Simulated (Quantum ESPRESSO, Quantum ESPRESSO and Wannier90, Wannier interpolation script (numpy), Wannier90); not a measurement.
**Spin Hall response of honeycomb Sb sheet capped with Br on both sides**

How well does honeycomb Sb sheet capped with Br on both sides turn a charge current into a spin current?

Main program and level: Quantum ESPRESSO and Wannier90; PBE, plane waves, spinors with spin–orbit coupling; Wannier interpolation.

## (1) The structure

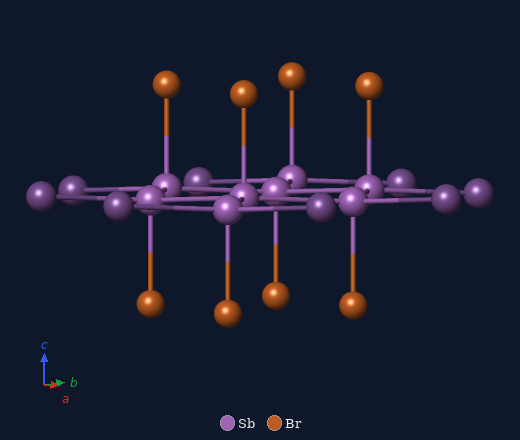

The starting structure, seen from the side, with the c axis up (antimony purple, bromine orange). 2×2×1 cells are drawn. Some periodic images of atoms are drawn too.

The cell holds 4 atoms: 2 Sb and 2 Br. Cell: a = 5.097 Å, b = 5.097 Å, c = 18.330 Å, α = 90.0°, β = 90.0°, γ = 120.0°. own sheet built from covalent radii, 13 A of vacuum; start for a relaxation. Vacuum lies along c.

 

## (2) Coarse relaxation

The built sheet is only a guess, so atoms and in-plane cell are relaxed first, cheaply: no spin–orbit coupling and a coarse mesh. The height of the cell is held.

The input, relax.in:

```
&control
  calculation = 'vc-relax', prefix = 'w', outdir = './tmp', pseudo_dir = './pseudo', forc_conv_thr = 2e-03, etot_conv_thr = 1e-5, nstep = 45
/
&system
  ibrav = 0, nat = 4, ntyp = 2
  ecutwfc = 72
  occupations = 'smearing', smearing = 'fd', degauss = 0.003675
/
&electrons
  conv_thr = 1e-09, mixing_beta = 0.4, electron_maxstep = 100
/
&ions
/
&cell
  cell_dofree = '2Dxy', press_conv_thr = 2.0
/
CELL_PARAMETERS angstrom
 5.0965720000 0.0000000000 0.0000000000
 -2.5482860000 4.4137610000 0.0000000000
 0.0000000000 0.0000000000 18.3300000000
ATOMIC_SPECIES
 Sb 1.0 Sb.upf
 Br 1.0 Br.upf
ATOMIC_POSITIONS crystal
 Sb 0.3333333300 0.6666666700 0.5040916500
 Sb 0.6666666700 0.3333333300 0.4959083500
 Br 0.3333333300 0.6666666700 0.6453900700
 Br 0.6666666700 0.3333333300 0.3546099300
K_POINTS automatic
 4 4 1 0 0 0
```

On the command line:

```sh
$ OMP_NUM_THREADS=1 mpirun -n 4 pw.x -nk 4 -in relax.in > relax.out
```

Log:

```text
[excerpt: banner, timings and solver notes left out]
Program PWSCF v.7.5 starts
     bravais-lattice index     =            0
     lattice parameter (alat)  =       9.6311  a.u.
     unit-cell volume          =    2782.5696 (a.u.)^3
     number of atoms/cell      =            4
     number of atomic types    =            2
     number of electrons       =        44.00
     number of Kohn-Sham states=           26
[...]
Called by electrons:
     Called by c_bands:
     Called by *egterg:
     Called by h_psi:
                                        0.00s GPU  (     618 calls)
     General routines
     Parallel routines
=------------------------------------------------------------------------------=
   JOB DONE.
=------------------------------------------------------------------------------=
=------------------------------------------------------------------------------=
   JOB DONE.
=------------------------------------------------------------------------------=
[key lines of the parts left out:]
!    total energy              =    -426.83217715 Ry
the Fermi energy is    -1.4604 ev
convergence has been achieved in  12 iterations
```

Elapsed: 5 min, on 4 MPI ranks of Arm Neoverse V1, shared host.

Over 15 geometries the lattice constant goes from 5.097 to 5.166 Å and the thickness between the outer atoms from 5.33 to 5.02 Å; the total force ends at 0.0091 eV/Å.

## (3) Relaxation

A finer mesh and a tighter force limit finish the relaxation; a new start also renews the basis for the changed cell.

The input, relax.in:

```
&control
  calculation = 'vc-relax', prefix = 'w', outdir = './tmp', pseudo_dir = './pseudo', forc_conv_thr = 4e-04, etot_conv_thr = 1e-5, nstep = 45
/
&system
  ibrav = 0, nat = 4, ntyp = 2
  ecutwfc = 72
  occupations = 'smearing', smearing = 'fd', degauss = 0.003675
/
&electrons
  conv_thr = 1e-09, mixing_beta = 0.4, electron_maxstep = 100
/
&ions
/
&cell
  cell_dofree = '2Dxy', press_conv_thr = 0.5
/
CELL_PARAMETERS angstrom
 5.1657111479 0.0000000000 0.0000000000
 -2.5828555739 4.4736370827 0.0000000000
 0.0000000000 0.0000000000 18.3300000000
ATOMIC_SPECIES
 Sb 1.0 Sb.upf
 Br 1.0 Br.upf
ATOMIC_POSITIONS crystal
 Sb 0.3333333333 0.6666666667 0.4963340867
 Sb 0.6666666667 0.3333333333 0.5036659133
 Br 0.3333333333 0.6666666667 0.6370275749
 Br 0.6666666667 0.3333333333 0.3629724251
K_POINTS automatic
 5 5 1 0 0 0
```

Log:

```text
[excerpt: banner, timings and solver notes left out]
[banner, memory and clock lines left out]
     bravais-lattice index     =            0
     lattice parameter (alat)  =       9.7618  a.u.
     unit-cell volume          =    2858.5773 (a.u.)^3
     number of atoms/cell      =            4
     number of atomic types    =            2
     number of electrons       =        44.00
     number of Kohn-Sham states=           26
[...]
total   stress  (Ry/bohr**3)                   (kbar)     P=       -0.56
   0.00000111  -0.00000000   0.00000000            0.16       -0.00        0.00
  -0.00000000   0.00000111   0.00000000           -0.00        0.16        0.00
   0.00000000   0.00000000  -0.00001370            0.00        0.00       -2.01
     XML data file, charge density, pseudopotentials, collected wavefunctions
                                        0.00s GPU  (     726 calls)
                                        0.00s GPU  (     726 calls)
[key lines of the parts left out:]
!    total energy              =    -426.83481753 Ry
the Fermi energy is    -1.4375 ev
convergence has been achieved in  12 iterations
```

The job ended after 5.3 min (4 MPI ranks).

Over 10 geometries the lattice constant goes from 5.166 to 5.181 Å and the thickness between the outer atoms from 5.02 to 5.04 Å; the total force ends at 0.0088 eV/Å.

## (4) Self-consistent run

Without spin–orbit coupling the spin Hall conductivity of a non-magnetic crystal vanishes, so the run uses two-component states. It also sets the energy scale for the windows of the Wannier step.

The input, scf.in:

```
&control
  calculation = 'scf', prefix = 'w', outdir = './tmp', pseudo_dir = './pseudo'
/
&system
  ibrav = 0, nat = 4, ntyp = 2
  ecutwfc = 68
  occupations = 'smearing', smearing = 'fd', degauss = 0.003675
  nbnd = 55
  noncolin = .true., lspinorb = .true.
/
&electrons
  conv_thr = 1e-09, mixing_beta = 0.4, mixing_mode = 'plain', electron_maxstep = 100
/
CELL_PARAMETERS angstrom
 5.18136225 0.00000000 0.00000000
 -2.59068112 4.48719133 0.00000000
 0.00000000 0.00000000 18.33000000
ATOMIC_SPECIES
 Sb 1.0 Sb.upf
 Br 1.0 Br.upf
ATOMIC_POSITIONS crystal
 Sb 0.33333333 0.66666667 0.49689037
 Sb 0.66666667 0.33333333 0.50310963
 Br 0.33333333 0.66666667 0.63734877
 Br 0.66666667 0.33333333 0.36265123
K_POINTS automatic
 5 5 1 0 0 0
```

On the command line:

```sh
$ OMP_NUM_THREADS=1 mpirun -n 4 pw.x -nk 4 -in scf.in > scf.out
```

Log:

```text
[excerpt: banner, timings and solver notes left out]
[banner, memory and clock lines left out]
     bravais-lattice index     =            0
     lattice parameter (alat)  =       9.7914  a.u.
     unit-cell volume          =    2875.9254 (a.u.)^3
     number of atoms/cell      =            4
     number of atomic types    =            2
     number of electrons       =        44.00
     number of Kohn-Sham states=           55
     kinetic-energy cutoff     =      68.0000  Ry
     charge density cutoff     =     272.0000  Ry
     scf convergence threshold =      1.0E-09
     mixing beta               =       0.4000
     number of iterations used =            8  plain     mixing
     Exchange-correlation= PBE
                           (   1   4   3   4   0   0   0)
     Non magnetic calculation with spin-orbit
     celldm(1)=   9.791356  celldm(2)=   0.000000  celldm(3)=   0.000000
     celldm(4)=   0.000000  celldm(5)=   0.000000  celldm(6)=   0.000000
     crystal axes: (cart. coord. in units of alat)
               a(1) = (   1.000000   0.000000   0.000000 )
               a(2) = (  -0.500000   0.866025   0.000000 )
               a(3) = (   0.000000   0.000000   3.537680 )
     reciprocal axes: (cart. coord. in units 2 pi/alat)
               b(1) = (  1.000000  0.577350 -0.000000 )
               b(2) = (  0.000000  1.154701  0.000000 )
               b(3) = (  0.000000 -0.000000  0.282671 )
     PseudoPot. # 1 for Sb read from file:
     ./pseudo/Sb.upf
     Pseudo is Norm-conserving + core correction, Zval = 15.0
     Generated using ONCVPSP code by D. R. Hamann
     PseudoPot. # 2 for Br read from file:
     ./pseudo/Br.upf
     Pseudo is Norm-conserving + core correction, Zval =  7.0
     Generated using ONCVPSP code by D. R. Hamann
     atomic species   valence    mass     pseudopotential
     Sb               15.00     1.00000     Sb( 1.00)
     Br                7.00     1.00000     Br( 1.00)
     12 Sym. Ops., with inversion, found
   Cartesian axes
     site n.     atom                  positions (alat units)
         1        Sb     tau(   1) = (  -0.0000000   0.5773503   1.7578390  )
         2        Sb     tau(   2) = (   0.5000000   0.2886751   1.7798407  )
         3        Br     tau(   3) = (  -0.0000000   0.5773503   2.2547358  )
         4        Br     tau(   4) = (   0.5000000   0.2886751   1.2829439  )
     number of k points=     5  Fermi-Dirac smearing, width (Ry)=  0.0037
                       cart. coord. in units 2pi/alat
[... cut ...]
    -3.3782  -3.3782  -3.0081  -3.0081  -0.8419  -0.8419  -0.4227  -0.4227
    -0.3836  -0.3836   0.6905   0.6905   2.6148   2.6148   3.2808
          k = 0.0000 0.2309 0.0000 ( 27230 PWs)   bands (ev):
   -31.9080 -31.9080 -31.9006 -31.9006 -31.8556 -31.8556 -31.8173 -31.8173
   -30.6861 -30.6861 -30.6625 -30.6625 -30.6463 -30.6463 -30.6270 -30.6270
   -30.6005 -30.6005 -30.5422 -30.5422 -16.7868 -16.7868 -16.6686 -16.6686
   -12.3775 -12.3775  -9.2759  -9.2759  -6.0518  -6.0518  -5.4765  -5.4765
    -5.2394  -5.2394  -4.6380  -4.6380  -4.3145  -4.3145  -4.1102  -4.1102
    -3.3512  -3.3512  -3.0684  -3.0684  -0.6656  -0.6656  -0.1811  -0.1811
     0.1627   0.1627   0.7057   0.7057   2.9028   2.9028   3.5075
          k = 0.0000 0.4619 0.0000 ( 27212 PWs)   bands (ev):
   -31.9071 -31.9071 -31.9030 -31.9030 -31.8468 -31.8468 -31.8263 -31.8263
   -30.6848 -30.6848 -30.6714 -30.6714 -30.6447 -30.6447 -30.6375 -30.6375
   -30.5750 -30.5750 -30.5472 -30.5472 -16.7399 -16.7399 -16.6785 -16.6785
   -11.8668 -11.8668 -10.3701 -10.3701  -5.9903  -5.9903  -5.7540  -5.7540
    -5.4926  -5.4926  -4.4776  -4.4776  -4.2660  -4.2660  -4.1638  -4.1638
    -3.3501  -3.3501  -3.0327  -3.0327  -0.1594  -0.1594   0.1840   0.1840
     1.0349   1.0349   1.6213   1.6213   3.4990   3.4990   4.0389
          k = 0.2000 0.3464 0.0000 ( 27217 PWs)   bands (ev):
   -31.9075 -31.9075 -31.9024 -31.9024 -31.8489 -31.8489 -31.8241 -31.8241
   -30.6849 -30.6849 -30.6693 -30.6693 -30.6492 -30.6492 -30.6316 -30.6316
   -30.5812 -30.5812 -30.5451 -30.5451 -16.7505 -16.7505 -16.6750 -16.6750
   -12.0060 -12.0060 -10.1188 -10.1188  -6.0004  -6.0004  -5.8925  -5.8925
    -5.4209  -5.4209  -4.3804  -4.3804  -4.3035  -4.3035  -4.0948  -4.0948
    -3.4209  -3.4209  -2.6659  -2.6659  -0.6565  -0.6565   0.0437   0.0437
     0.6287   0.6287   1.6722   1.6722   3.4582   3.4583   4.0898
          k = 0.2000 0.5774 0.0000 ( 27221 PWs)   bands (ev):
   -31.9073 -31.9073 -31.9033 -31.9033 -31.8422 -31.8422 -31.8311 -31.8311
   -30.6849 -30.6849 -30.6707 -30.6707 -30.6528 -30.6528 -30.6330 -30.6330
   -30.5677 -30.5677 -30.5501 -30.5501 -16.7176 -16.7176 -16.6894 -16.6894
   -11.5193 -11.5193 -10.8444 -10.8444  -6.1658  -6.1658  -5.8362  -5.8362
    -5.6180  -5.6180  -4.3996  -4.3996  -4.3023  -4.3023  -4.0543  -4.0543
    -3.4995  -3.4995  -2.2164  -2.2164  -0.5242  -0.5242   0.2566   0.2566
     0.7378   0.7378   2.8815   2.8815   3.1136   3.1136   3.8346
     the Fermi energy is    -1.4916 ev
!    total energy              =    -426.71551586 Ry
     estimated scf accuracy    <          5.2E-10 Ry
     smearing contrib. (-TS)   =      -0.00000003 Ry
     internal energy E=F+TS    =    -426.71551583 Ry
     The total energy is F=E-TS. E is the sum of the following terms:
     one-electron contribution =   -1102.01849255 Ry
     hartree contribution      =     556.34644442 Ry
     xc contribution           =    -111.47795840 Ry
     ewald contribution        =     230.43449070 Ry
     convergence has been achieved in  10 iterations
     XML data file, charge density, pseudopotentials, collected wavefunctions
                                        0.00s GPU  (     135 calls)
                                        0.00s GPU  (     135 calls)
```

It took 2.7 min on 4 MPI ranks.

This step gave:

* Fermi energy: -1.492 eV

The run, held to time reversal, converged; its Fermi energy lies at -1.49 eV on this program's zero.

## (5) Reference path

A path that lies mostly off the mesh serves as the test of the interpolation.

The input, bands.in:

```
&control
  calculation = 'bands', prefix = 'w', outdir = './tmp', pseudo_dir = './pseudo', verbosity = 'low'
/
&system
  ibrav = 0, nat = 4, ntyp = 2
  ecutwfc = 68
  occupations = 'smearing', smearing = 'fd', degauss = 0.003675
  nbnd = 55
  noncolin = .true., lspinorb = .true.
/
&electrons
  conv_thr = 1e-09, mixing_beta = 0.4, mixing_mode = 'plain', electron_maxstep = 100, diago_full_acc = .true.
/
CELL_PARAMETERS angstrom
 5.18136225 0.00000000 0.00000000
 -2.59068112 4.48719133 0.00000000
 0.00000000 0.00000000 18.33000000
ATOMIC_SPECIES
 Sb 1.0 Sb.upf
 Br 1.0 Br.upf
ATOMIC_POSITIONS crystal
 Sb 0.33333333 0.66666667 0.49689037
 Sb 0.66666667 0.33333333 0.50310963
 Br 0.33333333 0.66666667 0.63734877
 Br 0.66666667 0.33333333 0.36265123
K_POINTS crystal_b
4
 0.00000000 0.00000000 0.00000000 10
 0.50000000 -0.00000000 0.00000000 10
 0.33333333 0.33333333 0.00000000 10
 0.00000000 0.00000000 0.00000000 10
```

On the command line:

```sh
$ OMP_NUM_THREADS=1 mpirun -n 4 pw.x -nk 4 -in bands.in > bands.out
```

Log:

```text
[excerpt: banner, timings and solver notes left out]
[banner, memory and clock lines left out]
     bravais-lattice index     =            0
     lattice parameter (alat)  =       9.7914  a.u.
     unit-cell volume          =    2875.9254 (a.u.)^3
     number of atoms/cell      =            4
     number of atomic types    =            2
     number of electrons       =        44.00
     number of Kohn-Sham states=           55
     kinetic-energy cutoff     =      68.0000  Ry
     charge density cutoff     =     272.0000  Ry
     Exchange-correlation= PBE
[...]
-31.9084 -31.9084 -31.8988 -31.8988 -31.8599 -31.8599 -31.8128 -31.8128
   -30.6873 -30.6873 -30.6527 -30.6527 -30.6428 -30.6428 -30.6215 -30.6215
   -30.6209 -30.6209 -30.5412 -30.5412 -16.8109 -16.8109 -16.6676 -16.6676
   -12.5714 -12.5714  -8.6067  -8.6067  -5.8646  -5.8646  -5.4395  -5.4395
    -5.0902  -5.0902  -5.0553  -5.0553  -4.3749  -4.3749  -4.0573  -4.0573
    -3.3783  -3.3783  -3.0082  -3.0082  -0.8420  -0.8420  -0.4228  -0.4228
    -0.3837  -0.3837   0.6904   0.6904   2.6147   2.6147   3.2805
     XML data file, pseudopotentials, collected wavefunctions
                                        0.00s GPU  (     614 calls)
                                        0.00s GPU  (     614 calls)
```

It took 11 min on 4 MPI ranks; 42 min of CPU time.

## (6) Non-self-consistent run

This interface needs every point of a uniform mesh, without symmetry, and many empty states for the outer window.

The input, nscf.in:

```
&control
  calculation = 'nscf', prefix = 'w', outdir = './tmp', pseudo_dir = './pseudo', verbosity = 'low'
/
&system
  ibrav = 0, nat = 4, ntyp = 2
  ecutwfc = 68
  occupations = 'smearing', smearing = 'fd', degauss = 0.003675
  nbnd = 127
  noncolin = .true., lspinorb = .true.
  nosym = .true., noinv = .true.
/
&electrons
  conv_thr = 1e-09, mixing_beta = 0.4, mixing_mode = 'plain', electron_maxstep = 100, diago_full_acc = .true.
/
CELL_PARAMETERS angstrom
 5.18136225 0.00000000 0.00000000
 -2.59068112 4.48719133 0.00000000
 0.00000000 0.00000000 18.33000000
ATOMIC_SPECIES
 Sb 1.0 Sb.upf
 Br 1.0 Br.upf
ATOMIC_POSITIONS crystal
 Sb 0.33333333 0.66666667 0.49689037
 Sb 0.66666667 0.33333333 0.50310963
 Br 0.33333333 0.66666667 0.63734877
 Br 0.66666667 0.33333333 0.36265123
K_POINTS crystal
9
 0.0000000000 0.0000000000 0.0000000000 0.11111111
 0.0000000000 0.3333333333 0.0000000000 0.11111111
 0.0000000000 0.6666666667 0.0000000000 0.11111111
 ... (the rest of the uniform mesh)
```

On the command line:

```sh
$ OMP_NUM_THREADS=1 mpirun -n 4 pw.x -nk 4 -in nscf.in > nscf.out
```

Log:

```text
[excerpt: banner, timings and solver notes left out]
[banner, memory and clock lines left out]
     bravais-lattice index     =            0
     lattice parameter (alat)  =       9.7914  a.u.
     unit-cell volume          =    2875.9254 (a.u.)^3
     number of atoms/cell      =            4
     number of atomic types    =            2
     number of electrons       =        44.00
     number of Kohn-Sham states=          127
     kinetic-energy cutoff     =      68.0000  Ry
     charge density cutoff     =     272.0000  Ry
[...]
8.0407   8.0407   8.2452   8.2452   8.2660   8.2660   8.6126   8.6126
     9.2502   9.2502   9.5524   9.5524   9.6167   9.6167  10.0218  10.0218
    10.3686  10.3686  10.3917  10.3917  10.9690  10.9690  10.9749  10.9749
    11.0637  11.0637  11.1391  11.1391  11.1768  11.1768  11.2764  11.2764
    11.7633  11.7633  12.2737  12.2737  12.3560  12.3560  12.3720
     the Fermi energy is    -1.3056 ev
     (compare with:    -1.4916 eV, computed in scf)
     XML data file, pseudopotentials, collected wavefunctions
                                        0.00s GPU  (     334 calls)
                                        0.00s GPU  (     334 calls)
```

Wall time 19 min (4 MPI ranks).

## (7) Overlaps, projections and spin matrices

Overlaps between neighbouring points give spreads and the position operator; the spin matrices serve the spin current.

The input, pw2wan.in:

```
&inputpp
  outdir = './tmp', prefix = 'w', seedname = 'w'
  write_mmn = .true., write_amn = .true., write_spn = .true., spn_formatted = .true.
/
```

On the command line:

```sh
$ OMP_NUM_THREADS=1 mpirun -n 4 pw2wannier90.x -in pw2wan.in > pw2wannier90.out
```

Log:

```text
[excerpt: banner, timings and solver notes left out]
[banner, memory and clock lines left out]
     Reading nscf_save data
     ./tmp/w.save/
     IMPORTANT: XC functional enforced from input :
     Exchange-correlation= PBE
                           (   1   4   3   4   0   0   0)
     Any further DFT definition will be discarded
     Please, verify this is what you really want
     Reading collected, re-writing distributed wavefunctions
      Spin CASE ( non-collinear )
  Wannier mode is: standalone
  -----------------
  *** Reading nnkp
  -----------------
[...]
-0.000005    0.577353    1.757838  1  1  1    1.000000
[... cut ...]
  *** Compute  A projections
  Number of local k points =        9
  AMN calculated
  ---------------
  *** Compute  M
  ---------------
  Number of local k points =        9
  MMN calculated
  ------------------
  *** Compute  Spin
  ------------------
  Number of local k points =        9
  SPIN calculated
  *** Orbital terms are not computed
  *** SHC terms are not computed
  ----------------
  *** Write bands
  ----------------
  *** Plot info is not printed
  *** Parity info is not printed
  ------------
  *** Stop pp
  ------------
     Internal routines:
     Internal routines:
```

It took 66 s on 4 MPI ranks; 4.4 min of CPU time.

(Continued in part 2 of 2.)

[Logs and program files are shortened in this print: banners, set-up blocks, solver, clock and traceback lines can be left out without a mark of their own.]

[Logs are printed without paths, hosts, clocks, repeated set-up lines and the standing remarks that a program may print on its own settings, such as how far it seeks lower states.]

[Hosts, paths, dates, database ids (printed as entryN), source tags and the programs' standing remarks are cut or masked in the printed files.]

[Where a cell is said to come from a database of computed structures, the database is the Materials Project.]

[Lattice constants of own cells that a recipe calls measured were typed without a cited source.]
